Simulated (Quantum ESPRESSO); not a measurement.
# MgS, zinc blende or diamond type, strained in the (001) plane, stepped through biaxial strain in the plane, part 2 of 6

Wanted: a table for MgS, zinc blende or diamond type, strained in the (001) plane against biaxial strain in the plane, and what can be fitted to it.

Quantum ESPRESSO 7.5; plane-wave DFT, PBE, GBRV ultrasoft pseudopotentials.

So far. Step 2 (Variable-cell relaxation of the reference):  The last row is no step: it is a fresh SCF in the final cell with a new plane-wave basis, +0 meV from the row before.

The structure was built from a prototype and need not be the compound's stable phase.

## 3. Variable-cell relaxation, -4 %

What the set-up leaves free in this member is relaxed.

File m0.relax.in:

```
&control
  prefix = 'm0.relax'
  outdir = './out'
  pseudo_dir = './pseudo'
  nstep = 40
  forc_conv_thr = 0.001
  calculation = 'vc-relax'
/
&system
  ibrav = 0
  nat = 4
  ntyp = 2
  ecutwfc = 50
  ecutrho = 250
  occupations = 'fixed'
/
&electrons
  conv_thr = 1e-10
  mixing_beta = 0.6
  electron_maxstep = 120
/
&ions
/
&cell
  cell_dofree = 'z'
  press_conv_thr = 0.3
/
ATOMIC_SPECIES
  Mg  24.3050  mg_pbe_v1.4.uspp.F.UPF
  S   32.0600  s_pbe_v1.4.uspp.F.UPF
CELL_PARAMETERS angstrom
  3.86626565280000 0.00000000000000 0.00000000000000
  0.00000000000000 3.86626565280000 0.00000000000000
  0.00000000000000 0.00000000000000 5.69506109300000
ATOMIC_POSITIONS crystal
  Mg  0.000000000000 0.000000000000 0.000000000000
  S   0.500000000000 0.000000000000 0.250000011500
  Mg  0.500000000000 0.500000000000 0.500000000000
  S   0.000000000000 0.500000000000 0.749999988500
K_POINTS automatic
  6 6 6 0 0 0
```

On the command line:

```bash
$ OMP_NUM_THREADS=1 mpirun -n 4 pw.x -nk 4 -in m0.relax.in > m0.relax.out
```

Log:

```text
[banner, memory and clock lines left out]
Program PWSCF v.7.5 starts
[citation notice left out]

[...]
Message from routine setup:
[...]
bravais-lattice index     =            0
     lattice parameter (alat)  =       7.3062  a.u.
     unit-cell volume          =     574.4846 (a.u.)^3
     number of atoms/cell      =            4
     number of atomic types    =            2
     number of electrons       =        32.00
     number of Kohn-Sham states=           16
     kinetic-energy cutoff     =      50.0000  Ry
     charge density cutoff     =     250.0000  Ry
     scf convergence threshold =      1.0E-10
     mixing beta               =       0.6000
     number of iterations used =            8  plain     mixing
     energy convergence thresh.=      1.0E-04
     force convergence thresh. =      1.0E-03
     press convergence thresh. =      3.0E-01
     Exchange-correlation=  SLA  PW   PBX  PBC
                           (   1   4   3   4   0   0   0)
     nstep                     =           40

[...]
PseudoPot. # 1 for Mg read from file:
     ./pseudo/mg_pbe_v1.4.uspp.F.UPF
     Pseudo is Ultrasoft, Zval = 10.0
     Generated by new atomic code, or converted to UPF format
     Using radial grid of  821 points,  7 beta functions with:
                l(1) =   0
                l(2) =   0
                l(3) =   0
                l(4) =   1
                l(5) =   1
                l(6) =   2
                l(7) =   2
     Q(r) pseudized with  8 coefficients,  rinner =    1.200   1.200   1.200
                                                       1.200   1.200

     PseudoPot. # 2 for S  read from file:
     ./pseudo/s_pbe_v1.4.uspp.F.UPF
     Pseudo is Ultrasoft + core correction, Zval =  6.0
     Generated by new atomic code, or converted to UPF format
     Using radial grid of  907 points,  6 beta functions with:
                l(1) =   0
                l(2) =   0
                l(3) =   1
                l(4) =   1
                l(5) =   2
                l(6) =   2
     Q(r) pseudized with  8 coefficients,  rinner =    1.300   1.300   1.300
                                                       1.300   1.300

     atomic species   valence    mass     pseudopotential
     Mg               10.00    24.30500     Mg( 1.00)
     S                 6.00    32.06000     S ( 1.00)

      8 Sym. Ops. (no inversion) found

[...]
number of k points=    40
[...]
Dense  grid:    38347 G-vectors     FFT dimensions: (  40,  40,  60)

     Smooth grid:    27437 G-vectors     FFT dimensions: (  36,  36,  50)

     Initial potential from superposition of free atoms

     starting charge      31.3995, renormalised to      32.0000
     Starting wfcs are   18 randomized atomic wfcs

     per-process dynamical memory:    61.4 Mb

     Self-consistent Calculation

     iteration #  1     ecut=    50.00 Ry     beta= 0.60
     Davidson diagonalization with overlap
     ethr =  1.00E-02,  avg # of iterations =  2.0

     total energy              =    -299.13208184 Ry
     estimated scf accuracy    <       0.39553010 Ry

     iteration #  2     ecut=    50.00 Ry     beta= 0.60
[...]
total energy              =    -299.25034284 Ry
     estimated scf accuracy    <       0.03565608 Ry

     iteration #  3     ecut=    50.00 Ry     beta= 0.60
[...]
total energy              =    -299.25388024 Ry
     estimated scf accuracy    <       0.00315737 Ry

     iteration #  4     ecut=    50.00 Ry     beta= 0.60
[...]
total energy              =    -299.25438970 Ry
     estimated scf accuracy    <       0.00055201 Ry

     iteration #  5     ecut=    50.00 Ry     beta= 0.60
[...]
total energy              =    -299.25453091 Ry
     estimated scf accuracy    <       0.00007753 Ry

     iteration #  6     ecut=    50.00 Ry     beta= 0.60
[...]
total energy              =    -299.25453777 Ry
     estimated scf accuracy    <       0.00000461 Ry

[...]
iteration # 10     ecut=    50.00 Ry     beta= 0.60
[...]
total energy              =    -299.25454104 Ry
     estimated scf accuracy    <       0.00000004 Ry

     iteration # 11     ecut=    50.00 Ry     beta= 0.60
[...]
total energy              =    -299.25454105 Ry
     estimated scf accuracy    <          1.7E-09 Ry

     iteration # 12     ecut=    50.00 Ry     beta= 0.60
[...]
total energy              =    -299.25454105 Ry
     estimated scf accuracy    <          4.3E-09 Ry

     iteration # 13     ecut=    50.00 Ry     beta= 0.60
[...]
End of self-consistent calculation

          k = 0.0000 0.0000 0.0000 (  3445 PWs)   bands (ev):

   -70.0490 -70.0488 -36.8284 -36.8284 -36.8272 -36.8272 -36.8228 -36.8193
    -7.9340  -6.9446   0.4311   2.5898   2.5898   3.4740   3.5936   3.5936

          k = 0.0000 0.0000 0.1131 (  3420 PWs)   bands (ev):

   -70.0490 -70.0488 -36.8283 -36.8283 -36.8273 -36.8273 -36.8225 -36.8196
    -7.8773  -7.0234   0.5835   2.6459   2.6459   3.1284   3.5115   3.5115

[...]
highest occupied level (ev):     3.5936

!    total energy              =    -299.25454105 Ry
     estimated scf accuracy    <          6.7E-11 Ry

     The total energy is the sum of the following terms:
     one-electron contribution =    -224.88135056 Ry
     hartree contribution      =     114.10627299 Ry
     xc contribution           =     -51.00551983 Ry
     ewald contribution        =    -137.47394365 Ry

     convergence has been achieved in  13 iterations

     Forces acting on atoms (cartesian axes, Ry/au):

     atom    1 type  1   force =     0.00000000    0.00000000    0.00000000
     atom    2 type  2   force =     0.00000000    0.00000000    0.00000034
     atom    3 type  1   force =     0.00000000    0.00000000    0.00000000
     atom    4 type  2   force =     0.00000000    0.00000000   -0.00000034

     Total force =     0.000000     Total SCF correction =     0.000001
     SCF correction compared to forces is large: reduce conv_thr to get better values

     Computing stress (Cartesian axis) and pressure

          total   stress  (Ry/bohr**3)                   (kbar)     P=       52.63
   0.00037561   0.00000000   0.00000000           55.25        0.00        0.00
   0.00000000   0.00037561   0.00000000            0.00       55.25        0.00
   0.00000000   0.00000000   0.00032214            0.00        0.00       47.39

     BFGS Geometry Optimization
     Energy error            =      1.5E-03 Ry
     Gradient error          =      3.4E-07 Ry/Bohr
     Cell gradient error     =      4.7E+01 kbar

     number of scf cycles    =   1
     number of bfgs steps    =   0

     enthalpy           new  =    -299.2545410527 Ry

     new trust radius        =       0.0386061904 bohr
     new conv_thr            =            1.0E-10 Ry

     new unit-cell volume =    579.11122 a.u.^3 (    85.81543 Ang^3 )
     density =      2.18134 g/cm^3

CELL_PARAMETERS (angstrom)
   3.866265653   0.000000000   0.000000000
   0.000000000   3.866265653   0.000000000
   0.000000000   0.000000000   5.740926595

ATOMIC_POSITIONS (crystal)
Mg               0.0000000000        0.0000000000        0.0000000000
S                0.5000000000        0.0000000000        0.2500000429
Mg               0.5000000000        0.5000000000        0.5000000000
S                0.0000000000        0.5000000000        0.7499999571

[...]
NEW-OLD atomic charge density approx. for the potential
     New effective cutoffs (rho, wfc):  249.97   49.99

     per-process dynamical memory:    88.7 Mb

[...]
!    total energy              =    -299.25590974 Ry
[...]
Total force =     0.000000     Total SCF correction =     0.000000
[...]
number of bfgs steps    =   1
[...]
WARNING: bfgs curvature condition failed, Theta= 0.956
     new trust radius        =       0.0576774968 bohr
[...]
!    total energy              =    -299.25750976 Ry
[...]
Total force =     0.000000     Total SCF correction =     0.000000
[...]
number of bfgs steps    =   2
[...]
new trust radius        =       0.0860024608 bohr
[...]
!    total energy              =    -299.25890742 Ry
[...]
Total force =     0.000000     Total SCF correction =     0.000000
[...]
number of bfgs steps    =   3
[...]
new trust radius        =       0.0575881665 bohr
[...]
!    total energy              =    -299.25918442 Ry
[...]
Total force =     0.000000     Total SCF correction =     0.000000
[...]
number of bfgs steps    =   4
[...]
new trust radius        =       0.0013045937 bohr
[...]
!    total energy              =    -299.25918456 Ry
[...]
Total force =     0.000000     Total SCF correction =     0.000000
[...]
Self-consistent Calculation

     iteration #  1     ecut=    50.00 Ry     beta= 0.60
     Davidson diagonalization with overlap
     ethr =  1.00E-06,  avg # of iterations =  7.8

     total energy              =    -299.16619540 Ry
     estimated scf accuracy    <       0.36813697 Ry

[...]
iteration # 11     ecut=    50.00 Ry     beta= 0.60
[...]
End of self-consistent calculation

          k = 0.0000 0.0000 0.0000 (  3581 PWs)   bands (ev):

   -70.6344 -70.6343 -37.4135 -37.4135 -37.4128 -37.4128 -37.3966 -37.3941
    -8.1710  -7.3394   0.0187   2.4004   2.4004   2.9574   3.2443   3.2443

          k = 0.0000 0.0000 0.1077 (  3597 PWs)   bands (ev):

   -70.6344 -70.6343 -37.4134 -37.4134 -37.4128 -37.4128 -37.3964 -37.3943
    -8.1229  -7.4048   0.1666   2.4482   2.4482   2.6286   3.1766   3.1766

[...]
highest occupied level (ev):     3.2515

!    total energy              =    -299.25927499 Ry
     estimated scf accuracy    <          7.6E-13 Ry

     The total energy is the sum of the following terms:
     one-electron contribution =    -228.14745886 Ry
     hartree contribution      =     115.14615928 Ry
     xc contribution           =     -50.91805949 Ry
     ewald contribution        =    -135.33991593 Ry

     convergence has been achieved in  11 iterations

     Forces acting on atoms (cartesian axes, Ry/au):

     atom    1 type  1   force =     0.00000000    0.00000000    0.00000000
     atom    2 type  2   force =     0.00000000    0.00000000   -0.00000001
     atom    3 type  1   force =     0.00000000    0.00000000    0.00000000
     atom    4 type  2   force =     0.00000000    0.00000000    0.00000001

     Total force =     0.000000     Total SCF correction =     0.000001
     SCF correction compared to forces is large: reduce conv_thr to get better values

     Computing stress (Cartesian axis) and pressure

          total   stress  (Ry/bohr**3)                   (kbar)     P=       16.57
   0.00016843   0.00000000   0.00000000           24.78        0.00        0.00
   0.00000000   0.00016843   0.00000000            0.00       24.78        0.00
   0.00000000   0.00000000   0.00000103            0.00        0.00        0.15

[...]
```

Wall time 85 s (4 MPI ranks of Arm Neoverse V1, shared host); peak memory 0.45 GiB.

Relaxation path:

```tsv
step	energy less that of the first step (eV)	largest force (eV/Å)	volume (Å³)
1	0.0000	0.0000	85.13
2	-0.0186	0.0000	85.82
3	-0.0404	0.0000	86.84
4	-0.0594	0.0000	88.39
5	-0.0632	0.0000	89.43
6	-0.0632	0.0000	89.45
7	-0.0644	0.0000	89.45
```

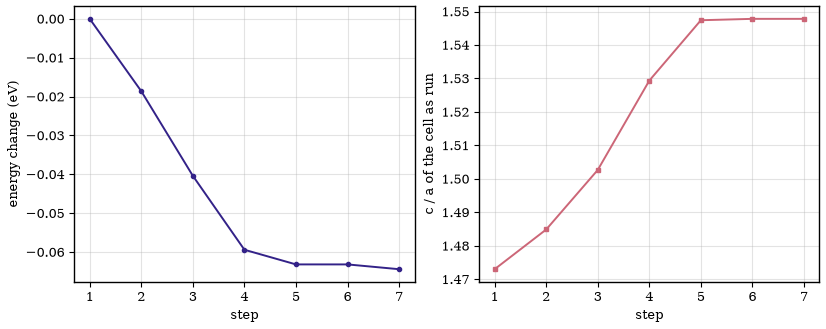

Energy and cell shape along the relaxation.

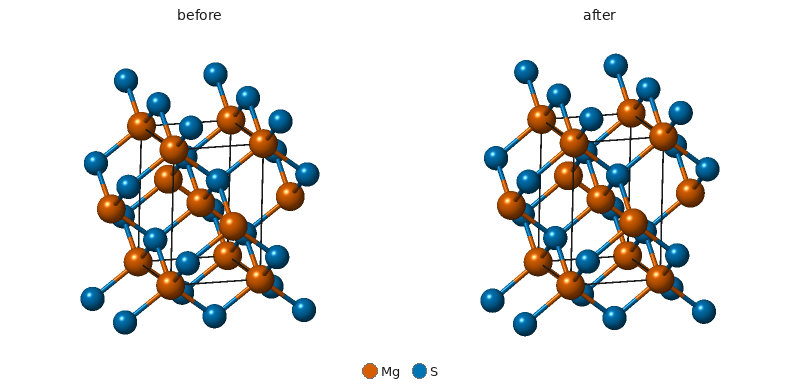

The structure before and after the relaxation, drawn at the same scale.

```tsv
conventional cell, symmetrised	before	after	change
a (Å)	3.866	3.866	+0.0 %
b (Å)	3.866	3.866	+0.0 %
c (Å)	5.695	5.984	+5.1 %
volume (Å³/atom)	21.28	22.36	+5.1 %
```

Final coordinates:

```xyz
4
Lattice="3.8663 0.0000 0.0000 0.0000 3.8663 0.0000 0.0000 0.0000 5.9842" Properties=species:S:1:pos:R:3 pbc="T T T"
Mg    0.0000    0.0000    0.0000
S     1.9331    0.0000    1.4961
Mg    1.9331    1.9331    2.9921
S     0.0000    1.9331    4.4882
```

 The last row is no step: it is a fresh SCF in the final cell with a new plane-wave basis, -1 meV from the row before.

Numbers from this step:

```
free energy                    : -4071.6299 eV
valence top, on the run's zero : 3.252 eV
```

## 4. Self-consistent run, -4 %

The self-consistent run of this member.

File m0.scf.in:

```
&control
  prefix = 'm0.scf'
  outdir = './out'
  pseudo_dir = './pseudo'
  calculation = 'scf'
  tprnfor = .true.
/
&system
  ibrav = 0
  nat = 4
  ntyp = 2
  ecutwfc = 40
  ecutrho = 200
  occupations = 'fixed'
  nbnd = 20
/
&electrons
  conv_thr = 1e-09
  mixing_beta = 0.6
  electron_maxstep = 120
/
ATOMIC_SPECIES
  Mg  24.3050  mg_pbe_v1.4.uspp.F.UPF
  S   32.0600  s_pbe_v1.4.uspp.F.UPF
CELL_PARAMETERS angstrom
  3.86626565300000 0.00000000000000 0.00000000000000
  0.00000000000000 3.86626565300000 0.00000000000000
  0.00000000000000 0.00000000000000 5.98422387400000
ATOMIC_POSITIONS crystal
  Mg  0.000000000000 0.000000000000 0.000000000000
  S   0.500000000000 0.000000000000 0.249999995600
  Mg  0.500000000000 0.500000000000 0.500000000000
  S   0.000000000000 0.500000000000 0.750000004400
K_POINTS automatic
  6 6 6 0 0 0
```

On the command line:

```bash
$ OMP_NUM_THREADS=1 mpirun -n 4 pw.x -nk 4 -in m0.scf.in > m0.scf.out
```

Log:

```text
[banner, memory and clock lines left out]
Program PWSCF v.7.5 starts
[citation notice left out]

[...]
Message from routine setup:
[...]
bravais-lattice index     =            0
     lattice parameter (alat)  =       7.3062  a.u.
     unit-cell volume          =     603.6536 (a.u.)^3
     number of atoms/cell      =            4
     number of atomic types    =            2
     number of electrons       =        32.00
     number of Kohn-Sham states=           20
     kinetic-energy cutoff     =      40.0000  Ry
     charge density cutoff     =     200.0000  Ry
     scf convergence threshold =      1.0E-09
     mixing beta               =       0.6000
     number of iterations used =            8  plain     mixing
     Exchange-correlation=  SLA  PW   PBX  PBC
                           (   1   4   3   4   0   0   0)

[...]
PseudoPot. # 1 for Mg read from file:
     ./pseudo/mg_pbe_v1.4.uspp.F.UPF
     Pseudo is Ultrasoft, Zval = 10.0
     Generated by new atomic code, or converted to UPF format
     Using radial grid of  821 points,  7 beta functions with:
                l(1) =   0
                l(2) =   0
                l(3) =   0
                l(4) =   1
                l(5) =   1
                l(6) =   2
                l(7) =   2
     Q(r) pseudized with  8 coefficients,  rinner =    1.200   1.200   1.200
                                                       1.200   1.200

     PseudoPot. # 2 for S  read from file:
     ./pseudo/s_pbe_v1.4.uspp.F.UPF
     Pseudo is Ultrasoft + core correction, Zval =  6.0
     Generated by new atomic code, or converted to UPF format
     Using radial grid of  907 points,  6 beta functions with:
                l(1) =   0
                l(2) =   0
                l(3) =   1
                l(4) =   1
                l(5) =   2
                l(6) =   2
     Q(r) pseudized with  8 coefficients,  rinner =    1.300   1.300   1.300
                                                       1.300   1.300

     atomic species   valence    mass     pseudopotential
     Mg               10.00    24.30500     Mg( 1.00)
     S                 6.00    32.06000     S ( 1.00)

      8 Sym. Ops. (no inversion) found

[...]
number of k points=    40
[...]
Dense  grid:    28791 G-vectors     FFT dimensions: (  36,  36,  54)

     Smooth grid:    20629 G-vectors     FFT dimensions: (  30,  30,  45)

     Initial potential from superposition of free atoms

     starting charge      31.3995, renormalised to      32.0000
     Starting wfcs are   18 randomized atomic wfcs +    2 random wfcs

     per-process dynamical memory:    45.6 Mb

     Self-consistent Calculation

     iteration #  1     ecut=    40.00 Ry     beta= 0.60
     Davidson diagonalization with overlap
     ethr =  1.00E-02,  avg # of iterations =  6.1

     total energy              =    -299.15828297 Ry
     estimated scf accuracy    <       0.37396615 Ry

     iteration #  2     ecut=    40.00 Ry     beta= 0.60
[...]
total energy              =    -299.25433622 Ry
     estimated scf accuracy    <       0.03371569 Ry

     iteration #  3     ecut=    40.00 Ry     beta= 0.60
[...]
total energy              =    -299.25863755 Ry
     estimated scf accuracy    <       0.00252094 Ry

     iteration #  4     ecut=    40.00 Ry     beta= 0.60
[...]
total energy              =    -299.25878847 Ry
     estimated scf accuracy    <       0.00012640 Ry

     iteration #  5     ecut=    40.00 Ry     beta= 0.60
[...]
total energy              =    -299.25880844 Ry
     estimated scf accuracy    <       0.00000164 Ry

     iteration #  6     ecut=    40.00 Ry     beta= 0.60
[...]
total energy              =    -299.25880930 Ry
     estimated scf accuracy    <       0.00000027 Ry

     iteration #  7     ecut=    40.00 Ry     beta= 0.60
[...]
total energy              =    -299.25880938 Ry
     estimated scf accuracy    <       0.00000003 Ry

     iteration #  8     ecut=    40.00 Ry     beta= 0.60
[...]
total energy              =    -299.25880938 Ry
     estimated scf accuracy    <          4.7E-09 Ry

     iteration #  9     ecut=    40.00 Ry     beta= 0.60
[...]
End of self-consistent calculation

          k = 0.0000 0.0000 0.0000 (  2607 PWs)   bands (ev):

   -70.6302 -70.6301 -37.4091 -37.4091 -37.4083 -37.4083 -37.3922 -37.3897
    -8.1708  -7.3391   0.0188   2.4006   2.4006   2.9575   3.2445   3.2445
     6.6322   7.1935   9.2316  11.0867

          k = 0.0000 0.0000 0.1077 (  2615 PWs)   bands (ev):

   -70.6302 -70.6301 -37.4090 -37.4090 -37.4084 -37.4084 -37.3920 -37.3898
    -8.1226  -7.4045   0.1667   2.4485   2.4485   2.6288   3.1768   3.1768
     7.0451   7.3584   9.3244  10.8689

[...]
highest occupied, lowest unoccupied level (ev):     3.2517    6.6322

!    total energy              =    -299.25880938 Ry
     estimated scf accuracy    <          7.6E-10 Ry

     The total energy is the sum of the following terms:
     one-electron contribution =    -228.15102420 Ry
     hartree contribution      =     115.15107228 Ry
     xc contribution           =     -50.91894154 Ry
     ewald contribution        =    -135.33991593 Ry

     convergence has been achieved in   9 iterations

     Forces acting on atoms (cartesian axes, Ry/au):

     atom    1 type  1   force =     0.00000000    0.00000000    0.00000000
     atom    2 type  2   force =     0.00000000    0.00000000   -0.00000335
     atom    3 type  1   force =     0.00000000    0.00000000    0.00000000
     atom    4 type  2   force =     0.00000000    0.00000000    0.00000335

     Total force =     0.000005     Total SCF correction =     0.000039
     SCF correction compared to forces is large: reduce conv_thr to get better values

[...]
```

Wall time 9.8 s (4 MPI ranks); peak memory 0.36 GiB; 39 s of CPU time.

Read from the output:

```
free energy                          : -4071.6235 eV
conduction bottom, on the run's zero : 6.632 eV
gap by band count                    : 3.380 eV
```

(Part 2 of 6 ends here.)

[Logs are printed without paths, hosts, clocks, repeated set-up lines and the standing remarks that a program may print on its own settings, such as how far it seeks lower states.]

[Hosts, paths, dates, database ids (printed as entryN), source tags and the programs' standing remarks are cut or masked in the printed files.]

[Maps of the electrostatic potential energy from the unnamed code leave out the sawtooth potential of an applied field or a dipole correction, so their vacuum need not be flat; planar profiles and work functions include it.]
